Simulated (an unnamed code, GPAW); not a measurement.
**How NaTaO2 (model structure) absorbs and reflects light**

Aim: the dielectric function of NaTaO2 (model structure), and the optical constants that follow from it. The structure is a model built here, which may or may not match a known phase. It was built so: All Li replaced by Na and V replaced by Ta in the R-3m structure of LiVO2. The cell is first relaxed with the unnamed code.

Calculated with GPAW 26.7.0; DFT, revPBE, plane-wave PAW (GPAW data sets), scalar-relativistic, RPA, optical limit.

### 1. The starting structure

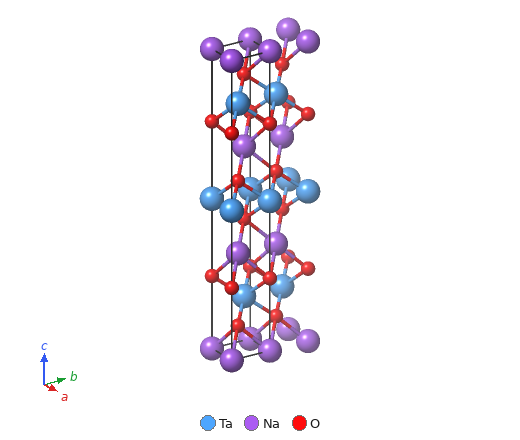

The starting structure, seen slightly off an axis (tantalum blue, sodium purple, oxygen red). 1×2×1 cells are drawn. This picture shows the conventional cell, with its axes. Bonds to atoms that aren't drawn are left out. Some periodic images of atoms are drawn too.

### 2. Relaxation

Spectra hang on bond lengths, so the cell is first brought to its minimum.

This step: DFT, revPBE, plane-wave PAW, default files, scalar-relativistic, relaxation (unnamed code).

Contents of input.yaml:

```yaml
crystal:
  lattice:
    - [1.5886819, 0.91722592, 5.51468725]
    - [-1.5886819, 0.91722592, 5.51468725]
    - [0.0, -1.83445185, 5.51468725]
  atoms:
    - { symbol: Ta, position: [0.5, 0.5, 0.5] }
    - { symbol: Na, position: [0.0, 0.0, 0.0] }
    - { symbol: O, position: [0.7582, 0.7582, 0.7582] }
    - { symbol: O, position: [0.2418, 0.2418, 0.2418] }
kpoints:
  mp_grid: { grid: [8, 8, 8] }
scf:
  occupations: { method: fermi_dirac, width: 0.05 }
hamiltonian:
  xc: revpbe
output:
  forces: true
  stress: true
relax:
  f_tol: 0.02
  max_steps: 50
  cell: {}
```

Launch:

```bash
dft run input.yaml --threads 1 --pin off --max-ram 4096MiB --backend cpu --events-out ev --progress --plain --runs-dir out
```

Numbers of over 12 decimals in the logs are rounded to 6 here.

Output:

```text
basis.fft_grid_basis auto: the FFT boxes are laid along the combinations [[1, 0, -1], [0, 1, -1], [0, 0, 1]] of the cell's own vectors, 3.177, 3.177 and 5.812 Å long. The dense box has 24×24×40 points. Along the cell's own vectors, as sized, it would have 40×40×40, 2.78 times as many. Of the 12 symmetry operations that the crystal satisfies within crystal.symmetry.tolerance (time reversal apart; of a slab, those that [...]
Engine: dft, aarch64-unknown-linux-gnu
Pseudopotentials: kind: paw
Pseudopotential: Ta, paw, valence charge 13, recommended cutoff 420 eV (normal), Ta.paw
Pseudopotential: Na, paw, valence charge 9, recommended cutoff 420 eV (normal), Na.paw
Pseudopotential: O, paw, valence charge 6, recommended cutoff 420 eV (normal), O.paw
Functional definition: revPBE
  parameter kappa = 1.245
  parameter beta = 0.066725
  exchange = pbe_x(kappa = kappa, mu = beta*pi^2/3)
  correlation = pbe_c(beta = beta)
Crystal: 4 atoms, lattice volume = 48.215 Å³
Basis set: ecut = 420 eV, 943 PW (Γ), FFT grids on a1−a3, a2−a3, a3, exchange–correlation on 48×48×80 points (8 copies of the dense FFT grid, shifted against one another)
Bands: 21, of which v1, the nominal top of the filled ones, is band 17 counted from 1 (16 counted from 0)
Symmetry: 12 space group operations
Space group: R-3m (ITA 166), of the structure as read, at distance tolerance 3.6e-5 Å
k-points: 65 of 512
Non-local potential: Ta, projectors of the file, l = 0: 3, l = 1: 2, l = 2: 2, l = 3: 1
Non-local potential: Na, projectors of the file, l = 0: 3, l = 1: 2, l = 2: 1
Non-local potential: O, projectors of the file, l = 0: 2, l = 1: 2, l = 2: 1
PAW form: soft (Blöchl's): semilocal exchange-correlation on the pseudo side does not see the compensation charge
PAW frozen core: Ta, regenerated for the run's functional, and the local potential with it (the file was generated under x = pbe(κ = 0.804, μ = 0.219515), c = pbe(β = 0.066725))
PAW frozen core: Na, regenerated for the run's functional, and the local potential with it (the file was generated under x = pbe(κ = 0.804, μ = 0.219515), c = pbe(β = 0.066725))
PAW frozen core: O, regenerated for the run's functional, and the local potential with it (the file was generated under x = pbe(κ = 0.804, μ = 0.219515), c = pbe(β = 0.066725))
PAW one-centre angular grid: Ta, 590 points (default); XC on 64 Gauss nodes
PAW one-centre angular grid: Na, 110 points (default); XC on 64 Gauss nodes
PAW one-centre angular grid: O, 110 points (default); XC on 64 Gauss nodes
Initial density: superposition of atomic densities (neutral atoms: chi_scale 0, normalization atom), corrected by the library's trained network
Initial wavefunctions: pseudopotential atomic-orbital guess
Functional: x = revpbe(κ = 1.245, μ = 0.219515), c = pbe(β = 0.066725)
SCF iter   1: F=—  HF=-12569.263447 eV  |F-HF|=—  |Δ(HF+E_count)|=         —  Δρ=8.21e-3  dr2=4.11e-2  ethr=1.77e-3  ⟨swp⟩=5.8  Hψ=6419  notcnv=0
preconditioner: auto → LDOS  [metal: Δε(μ)=0.015 eV  Ē_g=14.971 eV  σ=0.050 eV  W_gap=0.07  n_scr=16 (ndim 8)  ℏωp=26.2 eV  f_vac=0.016  D(μ)=2.65/eV (n_scr^D=28)  β→1.0]
SCF iter   2: F=—  HF=-12569.256031 eV  |F-HF|=—  |Δ(HF+E_count)|=   7.42e-3  Δρ=3.76e-3  dr2=5.86e-3  ethr=1.21e-4  ⟨swp⟩=3.0  Hψ=3025  notcnv=0
SCF iter   3: F=—  HF=-12569.255318 eV  |F-HF|=—  |Δ(HF+E_count)|=   7.12e-4  Δρ=1.44e-3  dr2=1.30e-3  ethr=1.72e-5  ⟨swp⟩=2.4  Hψ=2295  notcnv=0
SCF iter   4: F=—  HF=-12569.255027 eV  |F-HF|=—  |Δ(HF+E_count)|=   2.91e-4  Δρ=4.10e-4  dr2=6.45e-5  ethr=3.84e-6  ⟨swp⟩=2.0  Hψ=2151  notcnv=0
SCF iter   5: F=—  HF=-12569.254987 eV  |F-HF|=—  |Δ(HF+E_count)|=   4.05e-5  Δρ=1.08e-4  dr2=3.24e-6  ethr=1.90e-7  ⟨swp⟩=2.0  Hψ=2416  notcnv=0
SCF iter   6: F=—  HF=-12569.254988 eV  |F-HF|=—  |Δ(HF+E_count)|=   8.61e-7  Δρ=2.25e-5  dr2=1.43e-7  ethr=9.53e-9  ⟨swp⟩=2.0  Hψ=2418  notcnv=0
SCF iter   7: F=-12569.254988 eV  HF=-12569.254988 eV  |F-HF|=1.14e-9  |Δ(HF+E_count)|=   1.39e-7  Δρ=6.95e-6  dr2=1.73e-8  ethr=2.94e-10  ⟨swp⟩=4.1  Hψ=4796  notcnv=0
SCF 1 converged in 7 iterations: F = -12569.254988 eV  dr2 = 1.73e-8
  greatest PAW one-centre occupation: 0.999 electrons in one spin orbital (limit 2), on the Na atom at site 1 (counted from 0), in its partial waves of l = 0
relax step   1: F+E_penalty+E_count = -12569.25498778 eV  Δ(F+E_penalty+E_count) = +0.000e0 eV  max|allowed force component| = 1.586e-1 eV/Å  Δτ_max = 0.0000 Å  P = -6.808 GPa  Ω = 48.215 Å³  (7 SCF iters, dr2 threshold 1.00e-7 eV, accepted)
Crystal: 4 atoms, lattice volume = 46.250 Å³
Basis set: ecut = 420 eV, 889 PW (Γ), FFT grids on a1−a3, a2−a3, a3, exchange–correlation on 48×48×80 points (8 copies of the dense FFT grid, shifted against one another)
Initial density: handed on by an earlier stage of this run
Initial wavefunctions: those handed on with the density
iter 1 solved again at ethr=1.67e-4 eV; its pass at ethr=3.10e-3 eV (dr2=5.67e-2 eV) is discarded
SCF iter   1: F=—  HF=-12569.594252 eV  |F-HF|=—  |Δ(HF+E_count)|=         —  Δρ=1.04e-2  dr2=5.67e-2  ethr=1.67e-4  ⟨swp⟩=1.0  Hψ=8588  notcnv=0
preconditioner: auto → LDOS  [metal: Δε(μ)=0.010 eV  Ē_g=15.471 eV  σ=0.050 eV  W_gap=0.05  n_scr=16 (ndim 8)  ℏωp=26.7 eV  f_vac=0.027  D(μ)=2.43/eV (n_scr^D=28)  β→1.0]
SCF iter   2: F=—  HF=-12569.582140 eV  |F-HF|=—  |Δ(HF+E_count)|=   1.21e-2  Δρ=6.66e-3  dr2=1.38e-2  ethr=1.67e-4  ⟨swp⟩=2.0  Hψ=2565  notcnv=0
SCF iter   3: F=—  HF=-12569.580069 eV  |F-HF|=—  |Δ(HF+E_count)|=   2.07e-3  Δρ=1.13e-3  dr2=1.17e-3  ethr=4.05e-5  ⟨swp⟩=2.0  Hψ=2081  notcnv=0
SCF iter   4: F=—  HF=-12569.580008 eV  |F-HF|=—  |Δ(HF+E_count)|=   6.01e-5  Δρ=4.76e-4  dr2=1.49e-4  ethr=3.43e-6  ⟨swp⟩=2.0  Hψ=1795  notcnv=0
SCF iter   5: F=—  HF=-12569.579913 eV  |F-HF|=—  |Δ(HF+E_count)|=   9.54e-5  Δρ=1.78e-4  dr2=9.64e-6  ethr=4.37e-7  ⟨swp⟩=2.0  Hψ=2248  notcnv=0
SCF iter   6: F=—  HF=-12569.579909 eV  |F-HF|=—  |Δ(HF+E_count)|=   4.17e-6  Δρ=4.39e-5  dr2=4.91e-7  ethr=2.83e-8  ⟨swp⟩=2.1  Hψ=2385  notcnv=0
SCF iter   7: F=-12569.579909 eV  HF=-12569.579909 eV  |F-HF|=4.11e-9  |Δ(HF+E_count)|=   2.23e-7  Δρ=1.20e-5  dr2=3.97e-8  ethr=1.18e-9  ⟨swp⟩=4.0  Hψ=4350  notcnv=0
SCF 2 converged in 7 iterations: F = -12569.579909 eV  dr2 = 3.97e-8
relax step   2: F+E_penalty+E_count = -12569.57990911 eV  Δ(F+E_penalty+E_count) = -3.249e-1 eV  max|allowed force component| = 4.165e-1 eV/Å  Δτ_max = 0.0042 Å  P = -0.518 GPa  Ω = 46.250 Å³  energy of the carried Pulay correction = +5.944e-3 eV  (7 SCF iters, dr2 threshold 4.00e-7 eV, accepted)
Crystal: 4 atoms, lattice volume = 44.940 Å³
Basis set: ecut = 420 eV, 873 PW (Γ), FFT grids on a1−a3, a2−a3, a3, exchange–correlation on 48×48×80 points (8 copies of the dense FFT grid, shifted against one another)
iter 1 solved again at ethr=1.68e-4 eV; its pass at ethr=3.10e-3 eV (dr2=5.70e-2 eV) is discarded
SCF iter   1: F=—  HF=-12569.679883 eV  |F-HF|=—  |Δ(HF+E_count)|=         —  Δρ=1.16e-2  dr2=5.70e-2  ethr=1.68e-4  ⟨swp⟩=1.0  Hψ=8402  notcnv=0
preconditioner: auto → LDOS  [metal: Δε(μ)=0.038 eV  Ē_g=15.410 eV  σ=0.050 eV  W_gap=0.19  n_scr=16 (ndim 8)  ℏωp=27.1 eV  f_vac=0.027  D(μ)=2.06/eV (n_scr^D=22)  β→1.0]
SCF iter   2: F=—  HF=-12569.669111 eV  |F-HF|=—  |Δ(HF+E_count)|=   1.08e-2  Δρ=4.65e-3  dr2=1.08e-2  ethr=1.68e-4  ⟨swp⟩=2.8  Hψ=2625  notcnv=0
SCF iter   3: F=—  HF=-12569.667402 eV  |F-HF|=—  |Δ(HF+E_count)|=   1.71e-3  Δρ=1.64e-3  dr2=1.71e-3  ethr=3.19e-5  ⟨swp⟩=2.0  Hψ=2529  notcnv=0
SCF iter   4: F=—  HF=-12569.667055 eV  |F-HF|=—  |Δ(HF+E_count)|=   3.47e-4  Δρ=1.02e-3  dr2=5.09e-4  ethr=5.02e-6  ⟨swp⟩=2.3  Hψ=1911  notcnv=0
SCF iter   5: F=—  HF=-12569.666955 eV  |F-HF|=—  |Δ(HF+E_count)|=   9.99e-5  Δρ=1.99e-4  dr2=3.22e-5  ethr=1.50e-6  ⟨swp⟩=2.2  Hψ=1746  notcnv=0
SCF iter   6: F=—  HF=-12569.666965 eV  |F-HF|=—  |Δ(HF+E_count)|=   1.02e-5  Δρ=3.88e-5  dr2=5.48e-7  ethr=9.47e-8  ⟨swp⟩=2.2  Hψ=1873  notcnv=0
SCF iter   7: F=-12569.666965 eV  HF=-12569.666965 eV  |F-HF|=2.04e-8  |Δ(HF+E_count)|=   1.66e-7  Δρ=1.29e-5  dr2=3.84e-8  ethr=1.18e-9  ⟨swp⟩=4.2  Hψ=4571  notcnv=0
SCF 3 converged in 7 iterations: F = -12569.666965 eV  dr2 = 3.84e-8
relax step   3: F+E_penalty+E_count = -12569.66696522 eV  Δ(F+E_penalty+E_count) = -8.706e-2 eV  max|allowed force component| = 3.915e-1 eV/Å  Δτ_max = 0.0415 Å  P = +0.942 GPa  Ω = 44.940 Å³  energy of the carried Pulay correction = +1.005e-2 eV  (7 SCF iters, dr2 threshold 4.00e-7 eV, accepted)
[...]
relax step   4: F+E_penalty+E_count = -12569.67941650 eV  Δ(F+E_penalty+E_count) = -1.245e-2 eV  max|allowed force component| = 7.308e-2 eV/Å  Δτ_max = 0.0221 Å  P = -0.011 GPa  Ω = 45.645 Å³  energy of the carried Pulay correction = +7.826e-3 eV  (6 SCF iters, dr2 threshold 4.00e-7 eV, accepted)
[...]
relax step   5: F+E_penalty+E_count = -12569.68193758 eV  Δ(F+E_penalty+E_count) = -2.521e-3 eV  max|allowed force component| = 1.472e-2 eV/Å  Δτ_max = 0.0025 Å  P = -0.026 GPa  Ω = 45.578 Å³  energy of the carried Pulay correction = +8.035e-3 eV  (5 SCF iters, dr2 threshold 4.00e-7 eV, accepted)
[...]
relax step   6: F+E_penalty+E_count = -12569.68193267 eV  Δ(F+E_penalty+E_count) = +4.910e-6 eV  max|allowed force component| = 3.879e-4 eV/Å  Δτ_max = 0.0010 Å  P = +0.013 GPa  Ω = 45.586 Å³  energy of the carried Pulay correction = +8.009e-3 eV  (3 SCF iters, dr2 threshold 8.17e-9 eV, accepted)
[...]
relax step   7: F+E_penalty+E_count = -12569.69252748 eV  Δ(F+E_penalty+E_count) = -1.059e-2 eV  max|allowed force component| = 1.190e-3 eV/Å  Δτ_max = 0.0000 Å  P = +0.242 GPa  Ω = 45.586 Å³  stress off target by 1.19e0 GPa  SCF on the basis re-selected at this cell (its energy is not comparable with the rows above)  (7 SCF iters)
[...]
relax step   8: F+E_penalty+E_count = -12569.69325039 eV  Δ(F+E_penalty+E_count) = -7.229e-4 eV  max|allowed force component| = 1.042e-4 eV/Å  Δτ_max = 0.0032 Å  P = +0.038 GPa  Ω = 45.697 Å³  energy of the carried Pulay correction = -3.388e-4 eV  (4 SCF iters, dr2 threshold 4.00e-7 eV, accepted)
[...]
relax step   9: F+E_penalty+E_count = -12569.69320732 eV  Δ(F+E_penalty+E_count) = +4.307e-5 eV  max|allowed force component| = 1.305e-4 eV/Å  Δτ_max = 0.0003 Å  P = -0.004 GPa  Ω = 45.713 Å³  energy of the carried Pulay correction = -3.869e-4 eV  (3 SCF iters, dr2 threshold 2.07e-8 eV, accepted)
iter 1 solved again at ethr=1.93e-8 eV; its pass at ethr=3.10e-3 eV (dr2=6.57e-6 eV) is discarded
SCF iter   1: F=—  HF=-12569.693331 eV  |F-HF|=—  |Δ(HF+E_count)|=         —  Δρ=2.03e-4  dr2=5.13e-7  ethr=1.93e-8  ⟨swp⟩=3.7  Hψ=10288  notcnv=0
preconditioner: auto → LDOS  [metal: Δε(μ)=0.039 eV  Ē_g=15.510 eV  σ=0.050 eV  W_gap=0.19  n_scr=16 (ndim 8)  ℏωp=26.9 eV  f_vac=0.038  D(μ)=2.03/eV (n_scr^D=22)  β→1.0]
SCF iter   2: F=—  HF=-12569.693567 eV  |F-HF|=—  |Δ(HF+E_count)|=   2.36e-4  Δρ=1.81e-5  dr2=1.13e-7  ethr=1.51e-9  ⟨swp⟩=2.0  Hψ=2411  notcnv=0
SCF iter   3: F=—  HF=-12569.693567 eV  |F-HF|=—  |Δ(HF+E_count)|=   4.07e-8  Δρ=4.95e-6  dr2=5.46e-9  ethr=3.33e-10  ⟨swp⟩=2.0  Hψ=1981  notcnv=0
SCF iter   4: F=—  HF=-12569.693567 eV  |F-HF|=—  |Δ(HF+E_count)|=   2.14e-8  Δρ=8.32e-7  dr2=2.83e-10  ethr=1.61e-11  ⟨swp⟩=2.0  Hψ=2409  notcnv=0
SCF iter   5: F=—  HF=-12569.693567 eV  |F-HF|=—  |Δ(HF+E_count)|=  4.31e-10  Δρ=3.59e-7  dr2=6.80e-11  ethr=1.00e-12  ⟨swp⟩=4.3  Hψ=4911  notcnv=0
SCF iter   6: F=-12569.693567 eV  HF=-12569.693567 eV  |F-HF|=7.28e-12  |Δ(HF+E_count)|=  3.82e-11  Δρ=1.14e-7  dr2=7.80e-12  ethr=1.00e-12  ⟨swp⟩=4.1  Hψ=4429  notcnv=0
SCF 10 converged in 6 iterations: F = -12569.693567 eV  dr2 = 7.80e-12
relax step  10: F+E_penalty+E_count = -12569.69356676 eV  Δ(F+E_penalty+E_count) = -3.594e-4 eV  max|allowed force component| = 3.004e-4 eV/Å  Δτ_max = 0.0000 Å  P = +0.012 GPa  Ω = 45.713 Å³  stress off target by 4.50e-2 GPa  SCF on the basis re-selected at this cell (its energy is not comparable with the rows above)  (6 SCF iters)
basis re-selected at this cell: Δ(F+E_penalty+E_count) = -3.594e-4 eV, ΔP = +0.016 GPa vs the last step (what re-selecting the basis moved, of the pressure what is left beyond the Pulay correction that the steps carried, after the strain that the cell walked since its last selection, with what the two solves' SCF thresholds leave and, on support functions, any second-order correction that the steps lacked; it is no m [...]
SCF converged after 6 iterations
Free energy (F): -12569.693567 eV
Harris-Foulkes:  -12569.693567 eV  (|F-HF|=7.28e-12)
Internal energy: -12569.677956 eV  (E = F + TS)
E sigma→0 (E₀):  -12569.685761 eV
Entropy (-TS):   -0.015611 eV (-3.903 meV/atom)
Fermi energy:    13.339264 eV
--- Per-component energies (eV) ---
  E_band       = -298.620929
  E_kinetic    = 840.266583
  E_local      = -2308.543463  (includes V_loc(G=0)·N_el)
  E_nonlocal   = 223.445267
  E_hartree    = 806.355747
  E_xc         = -407.559311
  E_vxc        = -444.810274  (∫ρ·V_xc dr)
  E_paw        = -8987.886899  (= ΣΔE_a)
  E_vpaw       = -221.695503  (= ΣTr[D̂ρ^β])
  E_aug_tail   = 0.005032  (compensation charges beyond the density's cutoff)
  E_ewald      = -2735.692657
  E_core_change = -0.068255  (= ΣΔE_core)
  E_smearing   = -0.015611  (= −TS)
  E_closure    = -0.000000  (closes the sum)
  Σ components = -12569.693567   (vs F -12569.693567, Δ=0.00e0)
--- Forces (eV/Å), atoms counted from 1 ---
  atom   1  Ta    -0.00000000     0.00000000     0.00000000
  atom   2  Na    -0.00000000    -0.00000000    -0.00000000
  atom   3  O     -0.00000000    -0.00000000     0.00030041
  atom   4  O      0.00000000     0.00000000    -0.00030041
  max |Σ_I F_I| component: 2.65e-31 eV/Å
--- Stress (GPa, compression-positive) ---
       -0.004533       0.000000       0.000000
        0.000000      -0.004533      -0.000000
        0.000000      -0.000000       0.044987
  P = ⅓ Tr σ = 0.0120 GPa (0.120 kbar)
--- Relaxed structure (8 steps of the walk, 8 accepted, 2 SCFs on fresh bases) ---
  F+E_penalty+E_count = -12569.69356676 eV   max|allowed force component| = 3.004e-4 eV/Å   (the final SCF, on the basis selected at the relaxed cell)
  cell:  # Å, volume = 45.7129 Å³
    - [1.476068, 0.852208, 6.056691]
    - [-1.476068, 0.852208, 6.056691]
    - [0, -1.704416, 6.056691]
  atoms:
    - { symbol: Ta, position: [0.5, 0.5, 0.5] }
    - { symbol: Na, position: [-1.0485475098788841e-19, -1.0485475098788832e-19, -1.0485475114244099e-19] }
    - { symbol: O, position: [0.756892, 0.756892, 0.756892] }
    - { symbol: O, position: [0.243108, 0.243108, 0.243108] }
```

It took 28 s on 1 thread of Arm Neoverse V2, shared host; peak memory 0.36 GiB.

Relaxation path:

| step | energy less that of the first step (eV) | largest force component (eV/Å) | pressure (GPa) | volume (Å³) |
| --- | --- | --- | --- | --- |
| 1 | 0.0000 | 0.1586 | -6.81 | 48.22 |
| 2 | -0.3249 | 0.4165 | -0.52 | 46.25 |
| 3 | -0.4120 | 0.3915 | 0.94 | 44.94 |
| 4 | -0.4244 | 0.0731 | -0.01 | 45.64 |
| 5 | -0.4269 | 0.0147 | -0.03 | 45.58 |
| 6 | -0.4269 | 0.0004 | 0.01 | 45.59 |
| 7* | -0.4375 | 0.0012 | 0.24 | 45.59 |
| 8 | -0.4383 | 0.0001 | 0.04 | 45.70 |
| 9 | -0.4382 | 0.0001 | 0.00 | 45.71 |
| 10* | -0.4386 | 0.0003 | 0.01 | 45.71 |

Relaxation steps marked * repeat the geometry before them on a plane-wave basis chosen anew for their cell, so energy and pressure can jump there.

The run keeps the 12 symmetry operations that it works with, so distortions that break them were not tested.

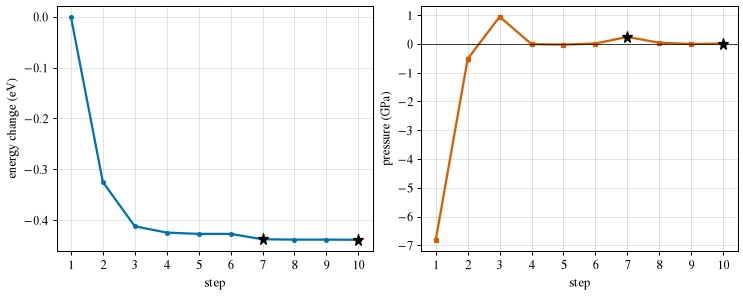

Energy and pressure along the relaxation. Stars mark steps on a basis chosen anew.

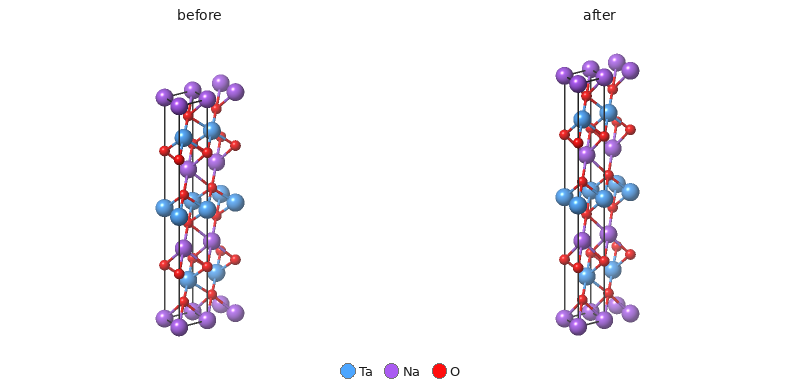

The structure before and after the relaxation, drawn at the same scale. Bonds to atoms that aren't drawn are left out.

| conventional cell, symmetrised | before | after | change |
| --- | --- | --- | --- |
| a (Å) | 3.177 | 2.952 | -7.1 % |
| b (Å) | 3.177 | 2.952 | -7.1 % |
| c (Å) | 16.544 | 18.170 | +9.8 % |
| volume (Å³/atom) | 12.05 | 11.43 | -5.2 % |

The atoms that moved most (Å, as changes of fractional coordinates times the final cell):

| atom | dx | dy | dz | length |
| --- | --- | --- | --- | --- |
| O4 | 0.000 | 0.000 | 0.024 | 0.024 |
| O3 | 0.000 | 0.000 | -0.024 | 0.024 |

The relaxed structure:

```
Ta Na O
1.0
     1.47607    0.85221    6.05669
    -1.47607    0.85221    6.05669
     0.00000   -1.70442    6.05669
Ta Na O
1 1 2
Direct
  0.50000 0.50000 0.50000
  0.00000 0.00000 0.00000
  0.75689 0.75689 0.75689
  0.24311 0.24311 0.24311
```

The relaxation ends with a largest force component of 3.0e-4 eV/Å and a pressure of 0.01 GPa.

(Part 1 of 3 ends here.)

[Machine, clock and banner lines and Python warnings are left out of the logs.]

[Logs are printed without paths, hosts, clocks, repeated set-up lines and the standing remarks that a program may print on its own settings, such as how far it seeks lower states.]

[Hosts, paths, dates, database ids (printed as entryN), source tags and the programs' standing remarks are cut or masked in the printed files.]
